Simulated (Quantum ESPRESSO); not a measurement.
Run report: TiIClF₂, fields calculation

TiIClF₂ (5 atoms in the cell), computed with Kohn-Sham DFT of a periodic cell, PBE, PseudoDojo 0.4.1 SR PBE standard, no spin polarisation (Quantum ESPRESSO 7.5).

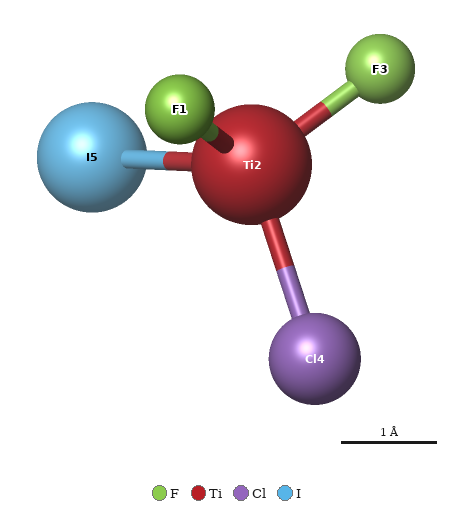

Fig. 1: The input geometry (ball-and-stick view of the molecule without its box, seen at a tilt; atoms are numbered from 1 in the order of the input).

Input file:
```
&CONTROL
  calculation = 'scf'
  prefix = 'pwscf'
  outdir = './tmp'
  pseudo_dir = './pseudo'
  tprnfor = .true.
  disk_io = 'low'
/
&SYSTEM
  ibrav = 0
  celldm(1) = 8
  nat = 5
  ntyp = 4
  ecutwfc = 84
  nbnd = 28
  occupations = 'smearing'
  smearing = 'fd'
  degauss = 0.00367493
/
&ELECTRONS
  conv_thr = 1d-09
  electron_maxstep = 120
  mixing_beta = 0.5
/
ATOMIC_SPECIES
F     18.9984 F.upf
Ti    47.8670 Ti.upf
Cl    35.4500 Cl.upf
I    126.9045 I.upf
CELL_PARAMETERS alat
  3.0708049525169   0.0000000000000   0.0000000000000
  0.0000000000000   3.0708049525169   0.0000000000000
  0.0000000000000   0.0000000000000   2.8345891869387
ATOMIC_POSITIONS crystal
F      0.5124423100    0.4250038500    0.6114791700
Ti     0.5168500000    0.4385730800    0.4678458300
F      0.6237807700    0.3748038500    0.4161208300
Cl     0.3782192300    0.3753500000    0.3941875000
I      0.5300269200    0.6284269200    0.4194041700
K_POINTS gamma
```

File pp_density.in:
```
&INPUTPP
  prefix = 'pwscf'
  outdir = './tmp'
  filplot = 'density.dat'
  plot_num = 0
/
&PLOT
  nfile = 1
  filepp(1) = 'density.dat'
  iflag = 3
  output_format = 6
  fileout = 'density.cube'
/
```

File pp_potential.in:
```
&INPUTPP
  prefix = 'pwscf'
  outdir = './tmp'
  filplot = 'potential.dat'
  plot_num = 11
/
&PLOT
  nfile = 1
  filepp(1) = 'potential.dat'
  iflag = 3
  output_format = 6
  fileout = 'potential.cube'
/
```

File pp_elf.in:
```
&INPUTPP
  prefix = 'pwscf'
  outdir = './tmp'
  filplot = 'elf.dat'
  plot_num = 8
/
&PLOT
  nfile = 1
  filepp(1) = 'elf.dat'
  iflag = 3
  output_format = 6
  fileout = 'elf.cube'
/
```

File pp_potential_ks.in:
```
&INPUTPP
  prefix = 'pwscf'
  outdir = './tmp'
  filplot = 'potential_ks.dat'
  plot_num = 1
/
&PLOT
  nfile = 1
  filepp(1) = 'potential_ks.dat'
  iflag = 3
  output_format = 6
  fileout = 'potential_ks.cube'
/
```

Machine: 1 thread of Intel Xeon @ 2.50GHz (Skylake/Cascade Lake), 189 GiB of memory available, shared host.

Command:
```bash
OMP_NUM_THREADS=1 pw.x -in pw.in > pw.out
OMP_NUM_THREADS=1 pp.x -in pp_density.in > pp_density.out
OMP_NUM_THREADS=1 pp.x -in pp_potential.in > pp_potential.out
OMP_NUM_THREADS=1 pp.x -in pp_elf.in > pp_elf.out
OMP_NUM_THREADS=1 pp.x -in pp_potential_ks.in > pp_potential_ks.out
```

Output:
```
This program is part of the open-source Quantum ESPRESSO suite
     for quantum simulation of materials; please cite
         "P. Giannozzi et al., J. Phys.:Condens. Matter 21 395502 (2009);
         "P. Giannozzi et al., J. Phys.:Condens. Matter 29 465901 (2017);
         "P. Giannozzi et al., J. Chem. Phys. 152 154105 (2020);
          URL
     in publications or presentations arising from this work. More details at

     gamma-point specific algorithms are used

     G-vector sticks info
     --------------------
     sticks:   dense  smooth     PW     G-vecs:    dense   smooth      PW
     Sum       16141   16141   4025              1423433  1423433  177915

     Using Slab Decomposition

     bravais-lattice index     =            0
     lattice parameter (alat)  =       8.0000  a.u.
     unit-cell volume          =   13685.6224 (a.u.)^3
     number of atoms/cell      =            5
     number of atomic types    =            4
     number of electrons       =        40.00
     number of Kohn-Sham states=           28
     kinetic-energy cutoff     =      84.0000  Ry
     charge density cutoff     =     336.0000  Ry
     scf convergence threshold =      1.0E-09
     mixing beta               =       0.5000
     number of iterations used =            8  plain     mixing
     Exchange-correlation= PBE
                           (   1   4   3   4   0   0   0)

     celldm(1)=   8.000000  celldm(2)=   0.000000  celldm(3)=   0.000000
     celldm(4)=   0.000000  celldm(5)=   0.000000  celldm(6)=   0.000000

     crystal axes: (cart. coord. in units of alat)
               a(1) = (   3.070805   0.000000   0.000000 )
               a(2) = (   0.000000   3.070805   0.000000 )
               a(3) = (   0.000000   0.000000   2.834589 )

     reciprocal axes: (cart. coord. in units 2 pi/alat)
               b(1) = (  0.325648  0.000000  0.000000 )
               b(2) = (  0.000000  0.325648  0.000000 )
               b(3) = (  0.000000  0.000000  0.352785 )

     PseudoPot. # 1 for F  read from file:
     F.upf
     Pseudo is Norm-conserving + core correction, Zval =  7.0
     Generated using ONCVPSP code by D. R. Hamann
     Using radial grid of  832 points,  5 beta functions with:
                l(1) =   0
                l(2) =   0
                l(3) =   1
                l(4) =   1
                l(5) =   2

     PseudoPot. # 2 for Ti read from file:
     Ti.upf
     Pseudo is Norm-conserving + core correction, Zval = 12.0
     Generated using ONCVPSP code by D. R. Hamann
     Using radial grid of 1586 points,  6 beta functions with:
                l(1) =   0
                l(2) =   0
                l(3) =   1
                l(4) =   1
                l(5) =   2
                l(6) =   2

     PseudoPot. # 3 for Cl read from file:
     Cl.upf
     Pseudo is Norm-conserving + core correction, Zval =  7.0
     Generated using ONCVPSP code by D. R. Hamann
     Using radial grid of 1028 points,  6 beta functions with:
                l(1) =   0
                l(2) =   0
                l(3) =   1
                l(4) =   1
                l(5) =   2
                l(6) =   2

     PseudoPot. # 4 for I  read from file:
     I.upf
     Pseudo is Norm-conserving + core correction, Zval =  7.0
     Generated using ONCVPSP code by D. R. Hamann
     Using radial grid of 1196 points,  6 beta functions with:
                l(1) =   0
                l(2) =   0
                l(3) =   1
                l(4) =   1
                l(5) =   2
                l(6) =   2

     atomic species   valence    mass     pseudopotential
     F                 7.00    18.99840     F ( 1.00)
     Ti               12.00    47.86700     Ti( 1.00)
     Cl                7.00    35.45000     Cl( 1.00)
     I                 7.00   126.90450     I ( 1.00)

     No symmetry found

   Cartesian axes

     site n.     atom                  positions (alat units)
         1        F      tau(   1) = (   1.5736104   1.3051039   1.7332922  )
         2        Ti     tau(   2) = (   1.5871455   1.3467724   1.3261507  )
         3        F      tau(   3) = (   1.9155091   1.1509495   1.1795316  )
         4        Cl     tau(   4) = (   1.1614375   1.1526266   1.1173596  )
         5        I      tau(   5) = (   1.6276093   1.9297765   1.1888385  )

     number of k points=     1  Fermi-Dirac smearing, width (Ry)=  0.0037
                       cart. coord. in units 2pi/alat
        k(    1) = (   0.0000000   0.0000000   0.0000000), wk =   2.0000000

     Dense  grid:   711717 G-vectors     FFT dimensions: ( 144, 144, 135)

     Initial potential from superposition of free atoms

     starting charge      39.9983, renormalised to      40.0000

     negative rho (up, down):  1.735E-04 0.000E+00
     Starting wfcs are   26 randomized atomic wfcs +    2 random wfcs

     Self-consistent Calculation

     iteration #  1     ecut=    84.00 Ry     beta= 0.50
     Davidson diagonalization with overlap
     ethr =  1.00E-02,  avg # of iterations =  8.0

     negative rho (up, down):  6.811E-05 0.000E+00

     total energy              =    -276.24763244 Ry
     estimated scf accuracy    <       0.61463338 Ry

     iteration #  2     ecut=    84.00 Ry     beta= 0.50
     Davidson diagonalization with overlap
     ethr =  1.54E-03,  avg # of iterations =  2.0

     negative rho (up, down):  5.412E-05 0.000E+00

     total energy              =    -276.14835966 Ry
     estimated scf accuracy    <       1.76605052 Ry

     iteration #  3     ecut=    84.00 Ry     beta= 0.50
     Davidson diagonalization with overlap
     ethr =  1.54E-03,  avg # of iterations =  2.0

     negative rho (up, down):  3.211E-05 0.000E+00

     total energy              =    -276.47394388 Ry
     estimated scf accuracy    <       0.17051074 Ry

     iteration #  4     ecut=    84.00 Ry     beta= 0.50
     Davidson diagonalization with overlap
     ethr =  4.26E-04,  avg # of iterations =  1.0

     negative rho (up, down):  7.287E-06 0.000E+00

     total energy              =    -276.48096492 Ry
     estimated scf accuracy    <       0.02296427 Ry

     iteration #  5     ecut=    84.00 Ry     beta= 0.50
     Davidson diagonalization with overlap
     c_bands:  1 eigenvalues not converged
     ethr =  5.74E-05,  avg # of iterations = 20.0

     negative rho (up, down):  1.454E-06 0.000E+00

     total energy              =    -276.48454594 Ry
     estimated scf accuracy    <       0.00070656 Ry

     iteration #  6     ecut=    84.00 Ry     beta= 0.50
     Davidson diagonalization with overlap
     c_bands:  1 eigenvalues not converged
     ethr =  1.77E-06,  avg # of iterations = 20.0

     negative rho (up, down):  2.677E-07 0.000E+00

     total energy              =    -276.48457801 Ry
     estimated scf accuracy    <       0.00040687 Ry

     iteration #  7     ecut=    84.00 Ry     beta= 0.50
     Davidson diagonalization with overlap
     ethr =  1.02E-06,  avg # of iterations =  2.0

     total energy              =    -276.48463287 Ry
     estimated scf accuracy    <       0.00000811 Ry

     iteration #  8     ecut=    84.00 Ry     beta= 0.50
     Davidson diagonalization with overlap
     ethr =  2.03E-08,  avg # of iterations =  3.0

     total energy              =    -276.48463437 Ry
     estimated scf accuracy    <       0.00000084 Ry

     iteration #  9     ecut=    84.00 Ry     beta= 0.50
     Davidson diagonalization with overlap
     ethr =  2.09E-09,  avg # of iterations =  3.0

     total energy              =    -276.48463451 Ry
     estimated scf accuracy    <       0.00000040 Ry

     iteration # 10     ecut=    84.00 Ry     beta= 0.50
     Davidson diagonalization with overlap
     ethr =  9.90E-10,  avg # of iterations =  2.0

     total energy              =    -276.48463458 Ry
     estimated scf accuracy    <       0.00000005 Ry

     iteration # 11     ecut=    84.00 Ry     beta= 0.50
     Davidson diagonalization with overlap
     ethr =  1.26E-10,  avg # of iterations =  3.0

     total energy              =    -276.48463459 Ry
     estimated scf accuracy    <       0.00000001 Ry

     iteration # 12     ecut=    84.00 Ry     beta= 0.50
     Davidson diagonalization with overlap
     ethr =  2.88E-11,  avg # of iterations =  2.0

     End of self-consistent calculation

          k = 0.0000 0.0000 0.0000 ( 88958 PWs)   bands (ev):

   -63.4523 -40.1232 -39.8834 -39.6434 -28.8725 -28.6537 -20.2100 -17.1223
   -11.2683 -11.2316 -10.7369 -10.6637 -10.5211 -10.0422  -9.2630  -8.3732
    -8.1554  -7.9575  -6.8092  -6.7807  -3.7841  -3.6704  -3.1099  -2.5981
    -2.3504  -0.4229   0.6330   0.7722

     the Fermi energy is    -5.3521 ev

!    total energy              =    -276.48463459 Ry
     estimated scf accuracy    <          7.1E-10 Ry
     smearing contrib. (-TS)   =      -0.00000000 Ry
     internal energy E=F+TS    =    -276.48463459 Ry

     The total energy is F=E-TS. E is the sum of the following terms:
     one-electron contribution =    -617.31741368 Ry
     hartree contribution      =     309.12786786 Ry
     xc contribution           =     -56.28942706 Ry
     ewald contribution        =      87.99433828 Ry

     convergence has been achieved in  12 iterations

     Forces acting on atoms (cartesian axes, Ry/au):

     atom    1 type  1   force =    -0.00078989   -0.00281424    0.02666793
     atom    2 type  2   force =    -0.00887318    0.01105186   -0.00849092
     atom    3 type  1   force =     0.02159262   -0.01293031   -0.00951141
     atom    4 type  3   force =    -0.01306458   -0.00647015   -0.00626002
     atom    5 type  4   force =     0.00113503    0.01116285   -0.00240557

     Total force =     0.045826     Total SCF correction =     0.000081

=------------------------------------------------------------------------------=
   JOB DONE.
=------------------------------------------------------------------------------=
```

File pp_density.out:
```
This program is part of the open-source Quantum ESPRESSO suite
     for quantum simulation of materials; please cite
         "P. Giannozzi et al., J. Phys.:Condens. Matter 21 395502 (2009);
         "P. Giannozzi et al., J. Phys.:Condens. Matter 29 465901 (2017);
         "P. Giannozzi et al., J. Chem. Phys. 152 154105 (2020);
          URL
     in publications or presentations arising from this work. More details at

     ./tmp/pwscf.save/

     IMPORTANT: XC functional enforced from input :
     Exchange-correlation= PBE
                           (   1   4   3   4   0   0   0)
     Any further DFT definition will be discarded
     Please, verify this is what you really want

     G-vector sticks info
     --------------------
     sticks:   dense  smooth     PW     G-vecs:    dense   smooth      PW
     Sum       16141   16141   4025              1423433  1423433  177915

     Using Slab Decomposition

     Calling punch_plot, plot_num =   0
     Writing data to file  density.dat
     Reading data from file  density.dat

     Writing data to be plotted to file density.cube
     Plot Type: 3D                     Output format: Gaussian cube

=------------------------------------------------------------------------------=
   JOB DONE.
=------------------------------------------------------------------------------=
```

File pp_potential.out:
```
This program is part of the open-source Quantum ESPRESSO suite
     for quantum simulation of materials; please cite
         "P. Giannozzi et al., J. Phys.:Condens. Matter 21 395502 (2009);
         "P. Giannozzi et al., J. Phys.:Condens. Matter 29 465901 (2017);
         "P. Giannozzi et al., J. Chem. Phys. 152 154105 (2020);
          URL
     in publications or presentations arising from this work. More details at

     ./tmp/pwscf.save/

     IMPORTANT: XC functional enforced from input :
     Exchange-correlation= PBE
                           (   1   4   3   4   0   0   0)
     Any further DFT definition will be discarded
     Please, verify this is what you really want

     G-vector sticks info
     --------------------
     sticks:   dense  smooth     PW     G-vecs:    dense   smooth      PW
     Sum       16141   16141   4025              1423433  1423433  177915

     Using Slab Decomposition

     Calling punch_plot, plot_num =  11
     Writing data to file  potential.dat
     Reading data from file  potential.dat

     Writing data to be plotted to file potential.cube
     Plot Type: 3D                     Output format: Gaussian cube

=------------------------------------------------------------------------------=
   JOB DONE.
=------------------------------------------------------------------------------=
```

File pp_elf.out:
```
This program is part of the open-source Quantum ESPRESSO suite
     for quantum simulation of materials; please cite
         "P. Giannozzi et al., J. Phys.:Condens. Matter 21 395502 (2009);
         "P. Giannozzi et al., J. Phys.:Condens. Matter 29 465901 (2017);
         "P. Giannozzi et al., J. Chem. Phys. 152 154105 (2020);
          URL
     in publications or presentations arising from this work. More details at

     ./tmp/pwscf.save/

     IMPORTANT: XC functional enforced from input :
     Exchange-correlation= PBE
                           (   1   4   3   4   0   0   0)
     Any further DFT definition will be discarded
     Please, verify this is what you really want

     G-vector sticks info
     --------------------
     sticks:   dense  smooth     PW     G-vecs:    dense   smooth      PW
     Sum       16141   16141   4025              1423433  1423433  177915

     Using Slab Decomposition

     Calling punch_plot, plot_num =   8
     Message from routine do_elf_kin:
     elf/kin + US not fully implemented
     Writing data to file  elf.dat
     Reading data from file  elf.dat

     Writing data to be plotted to file elf.cube
     Plot Type: 3D                     Output format: Gaussian cube

=------------------------------------------------------------------------------=
   JOB DONE.
=------------------------------------------------------------------------------=
```

File pp_potential_ks.out:
```
This program is part of the open-source Quantum ESPRESSO suite
     for quantum simulation of materials; please cite
         "P. Giannozzi et al., J. Phys.:Condens. Matter 21 395502 (2009);
         "P. Giannozzi et al., J. Phys.:Condens. Matter 29 465901 (2017);
         "P. Giannozzi et al., J. Chem. Phys. 152 154105 (2020);
          URL
     in publications or presentations arising from this work. More details at

     ./tmp/pwscf.save/

     IMPORTANT: XC functional enforced from input :
     Exchange-correlation= PBE
                           (   1   4   3   4   0   0   0)
     Any further DFT definition will be discarded
     Please, verify this is what you really want

     G-vector sticks info
     --------------------
     sticks:   dense  smooth     PW     G-vecs:    dense   smooth      PW
     Sum       16141   16141   4025              1423433  1423433  177915

     Using Slab Decomposition

     Calling punch_plot, plot_num =   1
     Writing data to file  potential_ks.dat
     Reading data from file  potential_ks.dat

     Writing data to be plotted to file potential_ks.cube
     Plot Type: 3D                     Output format: Gaussian cube

=------------------------------------------------------------------------------=
   JOB DONE.
=------------------------------------------------------------------------------=
```

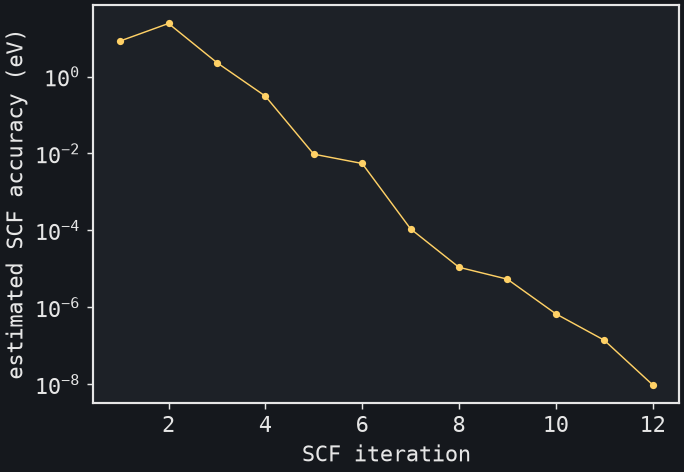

Fig. 2: Convergence of the self-consistent field: estimated SCF accuracy against the iteration. The field takes 12 iterations in all.

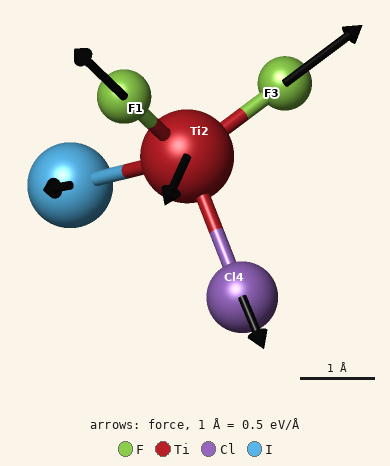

Fig. 3: Forces on the atoms as black arrows (ball-and-stick view of the molecule without its box, seen at a tilt; atoms are numbered from 1 in the order of the input). The largest act on F1, F3 (0.69 eV/Å); Ti2 (0.42 eV/Å); Cl4 (0.41 eV/Å); I5 (0.30 eV/Å). The geometry is not a stationary point of this energy.

Key numbers:

| quantity | value |
| --- | --- |
| outcome | converged |
| electrons treated | 40 |
| free energy | −3761.7651 eV |
| Fermi energy of the self-consistent step | −5.352 eV |
| gap on the k-point mesh | 3.00 eV |
| dipole moment | 0.61 Debye |
| largest force (length of the vector) | 0.692 eV/Å |
| wall time | 5.6 min |
| peak memory | 1 GiB |

Notes:

Notes on the run: negative rho.
